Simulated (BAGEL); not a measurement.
# C2H7B (SMILES BCC) at HF/cc-pVDZ (density fitting with qzvpp-jkfit)

What is the energy change on altering one bond length of C2H7B at HF/cc-pVDZ (density fitting with qzvpp-jkfit)? 

The results are computed with BAGEL 1.2.2.

1 further run of the same task is left out (set aside as unsound or not needed).

## Step 1: The molecule

C2H7B: 10 atoms, total charge 0, spin state singlet. SMILES: `BCC`. Geometry: relaxed at PBE0-D4/def2-TZVP.

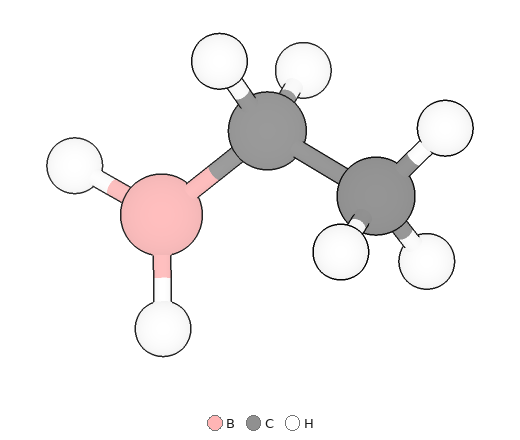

Viewed from a chosen angle; boron pink, carbon grey, hydrogen white.

## Step 2: A single-point energy at HF/cc-pVDZ (density fitting with qzvpp-jkfit)

input.json reads:

```json
{ "bagel" : [

{
  "title" : "molecule",
  "basis" : "cc-pvdz.json",
  "df_basis" : "qzvpp-jkfit",
  "angstrom" : true,
  "geometry" : [
    { "atom" : "B", "xyz" : [      -0.923200,       0.854800,      -0.729500 ] },
    { "atom" : "C", "xyz" : [       0.421700,       0.293700,      -0.199000 ] },
    { "atom" : "C", "xyz" : [       0.384700,      -0.913600,       0.727600 ] },
    { "atom" : "H", "xyz" : [      -1.979600,       0.366600,      -0.436300 ] },
    { "atom" : "H", "xyz" : [      -0.919600,       1.807100,      -1.458300 ] },
    { "atom" : "H", "xyz" : [       0.950700,       1.138100,       0.271400 ] },
    { "atom" : "H", "xyz" : [       1.046800,       0.094100,      -1.084500 ] },
    { "atom" : "H", "xyz" : [       1.384300,      -1.226700,       1.039300 ] },
    { "atom" : "H", "xyz" : [      -0.190300,      -0.697600,       1.631400 ] },
    { "atom" : "H", "xyz" : [      -0.092300,      -1.767800,       0.240900 ] }
  ]
},

{ "title" : "hf" },

{ "title" : "print", "file" : "orbitals.molden", "orbitals" : true }

]}
```

The basis set cc-pVDZ is read from a file made from the Basis Set Exchange's data (not shown).

Launch:

```bash
$ BAGEL_NUM_THREADS=1 BAGEL input.json > input.out
```

The program printed:

```text
* using 1 threads per process

  ===============================================================
  ===============================================================

  *** Geometry ***

  { "atom" : "B", "xyz" : [     -1.744595,      1.615338,     -1.378555 ] },
  { "atom" : "C", "xyz" : [      0.796898,      0.555013,     -0.376055 ] },
  { "atom" : "C", "xyz" : [      0.726978,     -1.726454,      1.374965 ] },
  { "atom" : "H", "xyz" : [     -3.740902,      0.692774,     -0.824488 ] },
  { "atom" : "H", "xyz" : [     -1.737792,      3.414924,     -2.755788 ] },
  { "atom" : "H", "xyz" : [      1.796563,      2.150697,      0.512872 ] },
  { "atom" : "H", "xyz" : [      1.978165,      0.177823,     -2.049408 ] },
  { "atom" : "H", "xyz" : [      2.615948,     -2.318127,      1.963992 ] },
  { "atom" : "H", "xyz" : [     -0.359615,     -1.318273,      3.082899 ] },
  { "atom" : "H", "xyz" : [     -0.174422,     -3.340658,      0.455235 ] },

  Number of auxiliary basis functions:      351

  Since a DF basis is specified, we compute 2- and 3-index integrals:
    o Being stored without compression. Storage requirement is 0.017 GB

  Number of basis functions:       77
  Number of electrons      :       24

    * METHOD: MOLECULE                             0.13

  *** RHF ***

  === Nuclear Repulsion ===
    68.8192872393

      * DIIS with orbital gradients will be used.

  === RHF iteration (cc-pvdz.json) ===
      0       -104.35028015          0.01631474           0.02
      1       -104.46157554          0.00694455           0.02
      2       -104.47928685          0.00173883           0.02
      3       -104.48081349          0.00021924           0.02
      4       -104.48084145          0.00006101           0.02
      5       -104.48084447          0.00001660           0.02
      6       -104.48084462          0.00000378           0.02
      7       -104.48084463          0.00000110           0.02
      8       -104.48084463          0.00000032           0.02
      9       -104.48084463          0.00000007           0.02
     10       -104.48084463          0.00000002           0.02
     11       -104.48084463          0.00000000           0.02
    * SCF iteration converged.

    * Permanent dipole moment:
           (   -0.201226,     0.046847,    -0.050641) a.u.

    * METHOD: HF                                   0.33

    * METHOD: PRINT                                0.02

  ===============================================================
```

Wall time 0.64 s (1 thread of Arm Neoverse V1, shared host).

## Step 3: The distorted shape, same level

input.json reads:

```json
{ "bagel" : [

{
  "title" : "molecule",
  "basis" : "cc-pvdz.json",
  "df_basis" : "qzvpp-jkfit",
  "angstrom" : true,
  "geometry" : [
    { "atom" : "B", "xyz" : [      -1.016991,       0.884748,      -0.596639 ] },
    { "atom" : "C", "xyz" : [       0.327909,       0.323648,      -0.066139 ] },
    { "atom" : "C", "xyz" : [       0.290909,      -0.883652,       0.860461 ] },
    { "atom" : "H", "xyz" : [      -2.073391,       0.396548,      -0.303439 ] },
    { "atom" : "H", "xyz" : [      -1.013391,       1.837048,      -1.325439 ] },
    { "atom" : "H", "xyz" : [       0.856909,       1.168048,       0.404261 ] },
    { "atom" : "H", "xyz" : [       1.046800,       0.094100,      -1.084500 ] },
    { "atom" : "H", "xyz" : [       1.290509,      -1.196752,       1.172161 ] },
    { "atom" : "H", "xyz" : [      -0.284091,      -0.667652,       1.764261 ] },
    { "atom" : "H", "xyz" : [      -0.186091,      -1.737852,       0.373761 ] }
  ]
},

{
  "title" : "hf"
},

{
  "title" : "print",
  "file" : "orbitals.molden",
  "orbitals" : true
}

]}
```

The basis set cc-pVDZ is read from a file made from the Basis Set Exchange's data (not shown).

Launch:

```bash
$ BAGEL_NUM_THREADS=1 BAGEL input.json > input.out
```

The program printed:

```text
* using 1 threads per process

  ===============================================================
  ===============================================================

  *** Geometry ***

  { "atom" : "B", "xyz" : [     -1.921834,      1.671931,     -1.127484 ] },
  { "atom" : "C", "xyz" : [      0.619658,      0.611606,     -0.124985 ] },
  { "atom" : "C", "xyz" : [      0.549738,     -1.669860,      1.626036 ] },
  { "atom" : "H", "xyz" : [     -3.918141,      0.749367,     -0.573417 ] },
  { "atom" : "H", "xyz" : [     -1.915031,      3.471518,     -2.504717 ] },
  { "atom" : "H", "xyz" : [      1.619323,      2.207291,      0.763943 ] },
  { "atom" : "H", "xyz" : [      1.978165,      0.177823,     -2.049408 ] },
  { "atom" : "H", "xyz" : [      2.438709,     -2.261534,      2.215063 ] },
  { "atom" : "H", "xyz" : [     -0.536854,     -1.261679,      3.333970 ] },
  { "atom" : "H", "xyz" : [     -0.351661,     -3.284064,      0.706306 ] },

  Number of auxiliary basis functions:      351

  Since a DF basis is specified, we compute 2- and 3-index integrals:
    o Being stored without compression. Storage requirement is 0.017 GB

  Number of basis functions:       77
  Number of electrons      :       24

    * METHOD: MOLECULE                             0.13

  *** RHF ***

  === Nuclear Repulsion ===
    68.2398336879

      * DIIS with orbital gradients will be used.

  === RHF iteration (cc-pvdz.json) ===
      0       -104.33765421          0.01597187           0.02
      1       -104.44835531          0.00695512           0.02
      2       -104.46646526          0.00176226           0.02
      3       -104.46810593          0.00024049           0.02
      4       -104.46813937          0.00006840           0.02
      5       -104.46814302          0.00002059           0.02
      6       -104.46814325          0.00000556           0.02
      7       -104.46814327          0.00000114           0.02
      8       -104.46814327          0.00000037           0.02
      9       -104.46814327          0.00000010           0.02
     10       -104.46814327          0.00000003           0.02
     11       -104.46814327          0.00000001           0.02
     12       -104.46814327          0.00000000           0.02
    * SCF iteration converged.

    * Permanent dipole moment:
           (   -0.169167,     0.048565,    -0.114030) a.u.

    * METHOD: HF                                   0.36

    * METHOD: PRINT                                0.02

  ===============================================================
```

It took 0.66 s on 1 thread of Arm Neoverse V1, shared host.

## Step 4: Summary of results

Level: HF/cc-pVDZ (density fitting with qzvpp-jkfit).

| quantity | value |
| --- | --- |
| first shape: total energy | -104.48084 Eh |
| first shape: dipole moment | 0.54 D |
| first shape: HOMO energy | -12.16 eV |
| first shape: LUMO energy | 2.56 eV |
| first shape: HOMO–LUMO gap | 14.73 eV |
| distorted shape: total energy | -104.46814 Eh |
| distorted shape: dipole moment | 0.53 D |
| distorted shape: HOMO energy | -12.04 eV |
| distorted shape: LUMO energy | 2.51 eV |
| distorted shape: HOMO–LUMO gap | 14.55 eV |
| energy change with the C2–H7 bond stretched from 1.102 to 1.267 Å | 0.346 eV |

**Reading.** With the C2–H7 bond stretched from 1.102 to 1.267 Å the energy rises by 0.35 eV (8.0 kcal/mol). The first shape isn't relaxed at this level, so the change isn't measured from a minimum.
